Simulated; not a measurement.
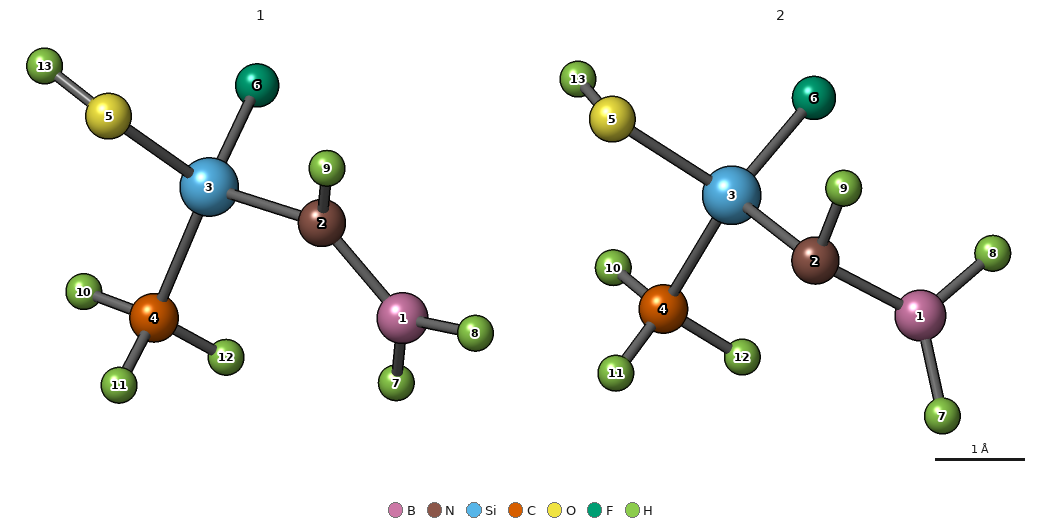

Two geometries of CH$_{7}$BFNOSi, drawn at one scale. One is the start of a relaxation, the other its converged end. A ball-and-stick model, seen at a tilt.

All numbers below come from RKS r2SCAN-D4/6-31G. Set-up: no spin polarisation; force threshold 0.015 eV/Å; at most 40 steps.

> Which of the two is the end point?

Structure 1 is the relaxed one. The run was meant to prepare an end point of a later path (torsion) calculation, from a guessed geometry; whether the relaxed structure still is that end point isn't judged here. After 18 accepted moves (20 points after the start) the energy has fallen by 50.0 kcal/mol. Largest force component: 3.3 eV/Å at the start, 0.0085 eV/Å at the end. The line search rejected the trial steps at points 12, 19 of the run, counted from 0. H8 moves most after the best rigid fit: 1.78 Å. By element the largest moves are H 1.78 Å, F 0.65 Å, N 0.63 Å, Si 0.24 Å, O 0.19 Å, B 0.18 Å. Among the contacts that change: B1–N2 1.484 → 1.412 Å, C4–H12 1.161 → 1.094 Å, N2–H9 1.070 → 1.017 Å, Si3–O5 1.746 → 1.704 Å. Bond angles that change, for instance: Si3–O5–H13 103.0° → 126.0°, B1–N2–Si3 106.3° → 126.0°, C4–Si3–O5 105.1° → 116.6°.

The r2SCAN-D4/6-31G relaxation behind this (13 atoms in its input) took 2.4 min of wall time on one thread of Arm Neoverse V2, with a peak memory of 0.26 GiB. The command was `dft run input.yaml --threads 1 --pin off --max-ram 2048MiB --backend cpu --events-out ev --progress --plain --runs-dir out`. The host was shared, so the time is rough. The program was a development build.
